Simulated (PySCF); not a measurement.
**C4H6FNSi: density, localisation and related maps**

```xyz
13

C     2.5081   -1.1867    0.4418
C     1.5867   -0.4162    0.4096
Si    0.1696    0.7741    0.3848
N     0.3920    1.8511   -0.9344
C    -1.3935   -0.2103   -0.0523
C    -1.6023   -1.5044    0.1057
F    -2.4076    0.5441   -0.5675
H     3.3109   -1.8670    0.4613
H     0.0211    1.3725    1.7232
H     1.1769    2.4799   -0.9574
H    -0.4118    2.2640   -1.3783
H    -0.8219   -2.1225    0.5083
H    -2.5326   -1.9781   -0.1625
```

Geometry: GFN2-xTB.

These are results of wB97X-D/def2-SVPD, SCF density, gas phase in PySCF 2.14.0, not measurements.

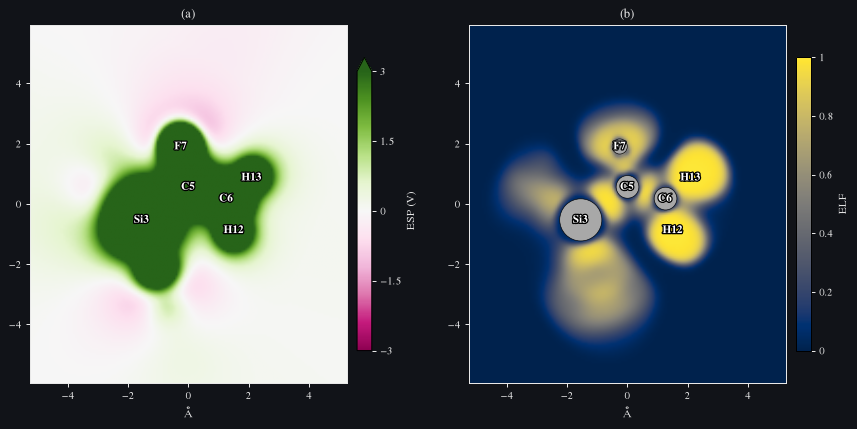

Figure 1. (a) molecular electrostatic potential; (b) electron localisation function on the plane of atoms Si3, C5 and C6. Grey discs cover the atomic cores in the ELF map.

**Interpret the plot.**

Atoms in the plane: Si, C, F and H.
C–F (1.36 Å): the ELF peaks at about 0.85 between the atoms: a polar covalent bond.
C–C (1.32 Å): the ELF peaks at about 0.95 between the atoms (a multiple bond).
C–Si (1.90 Å): the ELF peaks at about 1 between the atoms; a covalent bond.
The ELF also peaks beside F7, away from the bonds: lone-pair regions.
In this plane, outside the dense part of the molecule, the potential is most negative (−0.9 V) near F7.

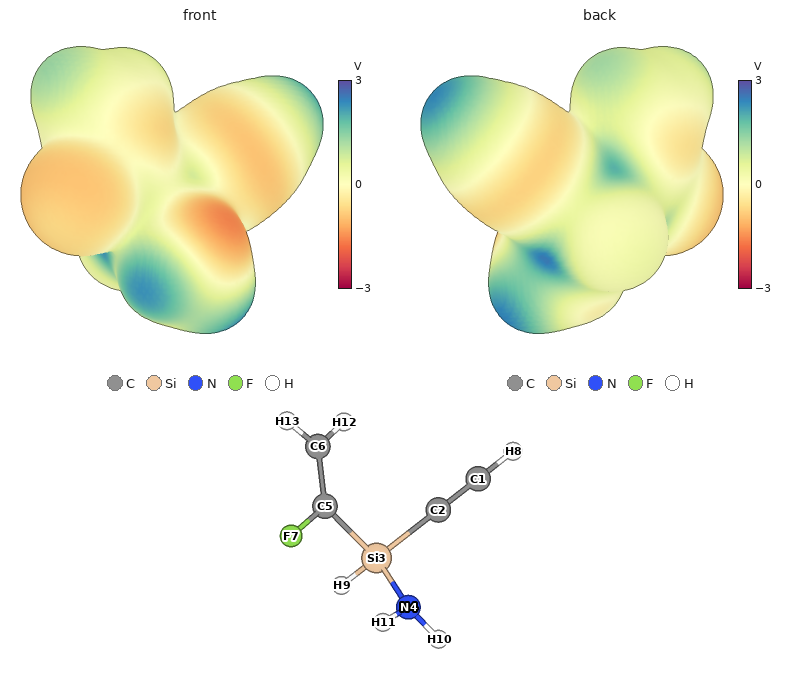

Figure 2. The molecular electrostatic potential painted on the density surface at 0.004 e/bohr³, seen from the front and from behind; red is negative and blue positive. The bare structure is drawn below in the same view.

**Which sites attract a positive test charge, and which a negative one?**

A positive charge is drawn to the negative regions and a negative charge to the positive ones. The most negative region (about −1.5 V) lies over N4, the most positive (about +2.4 V) over Si3, H8 and H10. N4 is a likely acceptor of a hydrogen bond.

**What dipole moment does the calculation give?**

Its dipole moment is 1.36 D.

The TDDFT wB97X-D/def2-SVPD run behind this (13 atoms in its input) took 66 s of wall time on one thread of Arm Neoverse N1, with a peak memory of 0.89 GiB. The host was shared with other jobs.
